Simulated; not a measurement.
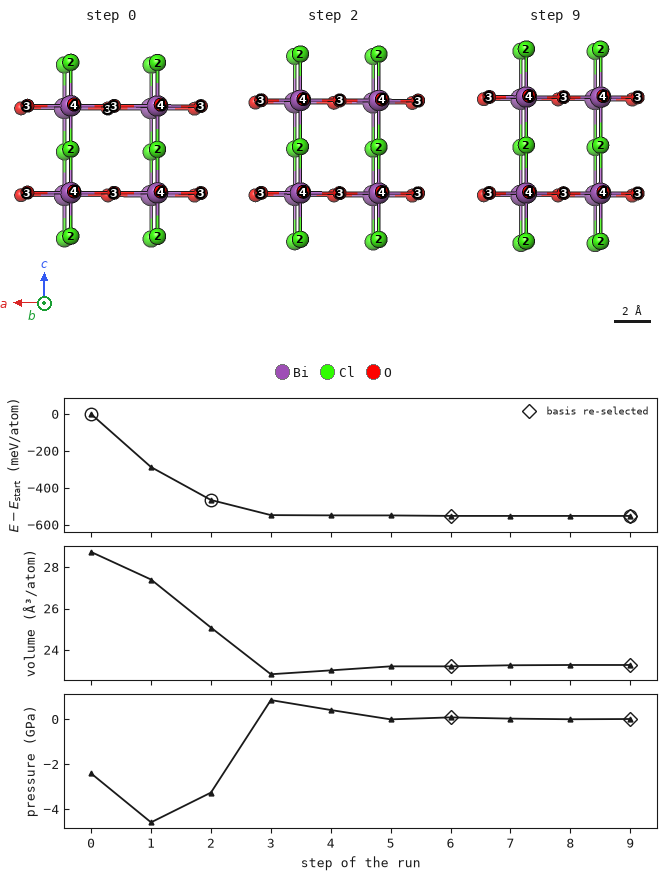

Frames of a relaxation of a crystal of BiClO2 (a generated structure, set up in P4/mmm), marked on the history of the run. The picture is a ball-and-stick view of the cell of the calculation, seen from a free direction.

All numbers below come from DFT PBE, scalar-relativistic, plane waves, PAW.

Input
```yaml
crystal:
  lattice:
    - [4.862, 0.0, 0.0]
    - [0.0, 4.862, 0.0]
    - [0.0, 0.0, 4.862]
  atoms:
    - { symbol: Bi, position: [0.0, 0.0, 0.0] }
    - { symbol: Cl, position: [0.0, 0.0, 0.5] }
    - { symbol: O, position: [0.5, 0.0, 0.0] }
    - { symbol: O, position: [0.0, 0.5, 0.0] }
basis:
  ecutwfc: 420
kpoints:
  mp_grid: { grid: [10, 10, 10] }
hamiltonian:
  xc: pbe
scf:
  occupations: { method: gaussian, width: 0.1 }
output:
  forces: true
  stress: true
  eigenvalues: true
  write_density: true
  write_potential: true
  elf: true
  volumetric_format: npy
relax:
  adjacent_minimum: "off"
  f_tol: 0.01
  max_steps: 80
  cell: { stress_tol: 0.05 }
```

Launched with:
```bash
dft run input.yaml --threads 1 --pin off --max-ram 2048MiB --backend cpu --events-out ev --progress --plain --runs-dir out
```

Describe the path.

Answer. After 7 accepted moves (9 points after the start) the energy has fallen by 552 meV per atom. All forces vanish by symmetry, so only the cell relaxes. Pressure: −2.41 GPa at the start and 0.01 GPa at the end. The SCF was repeated twice at an unchanged geometry on a basis and grid sized afresh for the cell, which shifted the energy by 2.6 meV per atom at most. The atoms keep their places relative to the cell (all moves are under 0.005 Å). Cell: a = b 4.862 → 4.162 Å (−14.4 %), c 4.862 → 5.374 Å (+10.5 %). Volume −19.0 %. Near-neighbour distances that change, for instance: Bi1–O3 2.431 → 2.081 Å, Bi1–Cl2 2.431 → 2.687 Å. The space group stays P4/mmm (No. 123). The run took 3.3 min on 1 thread of Arm Neoverse V1 (shared host), peak memory 0.56 GiB. Energy changes below include the shifts from bases selected anew. From step 0 to 2: volume −12.7 %, energy −466 meV per atom. From step 2 to 9: volume −7.2 %, energy −86.4 meV per atom.

```tsv
step	E − E(0), meV/atom	pressure, GPa	volume, Å³/atom	note
0	0.00	-2.41	28.733	
1	-287.39	-4.59	27.402	
2	-465.74	-3.26	25.080	
3	-547.64	0.85	22.824	
4	-549.11	0.41	23.011	
5	-549.38	-0.01	23.206	
6	-551.97	0.08	23.206	same geometry, new basis
7	-552.05	0.03	23.258	
8	-552.02	0.00	23.272	
9	-552.18	0.01	23.272	same geometry, new basis
```
